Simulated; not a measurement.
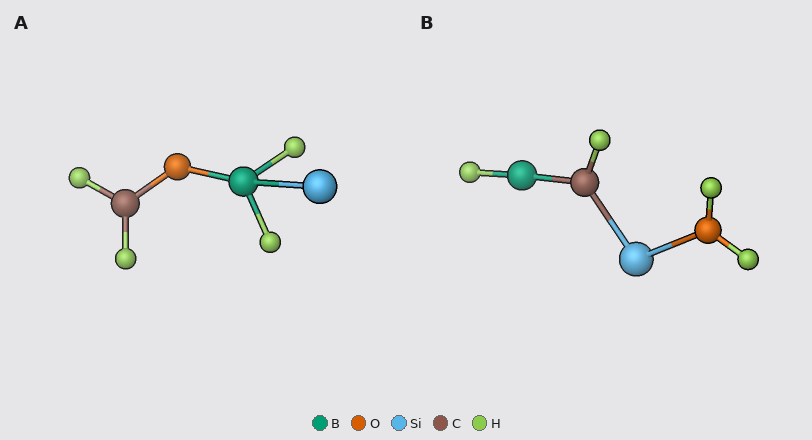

2 stationary structures of one formula. The species has charge +1 and is a spin singlet. Geometries: PBE0-D4/def2-TZVP. Electronic energies: ωB97M-V/def2-TZVPP, without zero-point energy. No frequency run is at hand to confirm each as a minimum. Each is one conformer, not always the lowest.

Question: Which structure is the most stable?

Answer: B is lowest (Cs); A lies 1.389 eV above it (C1).

Time and hardware: of two timed runs behind this (wB97M-V/def2-TZVPP), the shorter took 7.5 s of wall time and the longer 8 s, on 2 threads of Arm Neoverse V2 or Intel Xeon Platinum 8259CL. Shared hosts; development build.
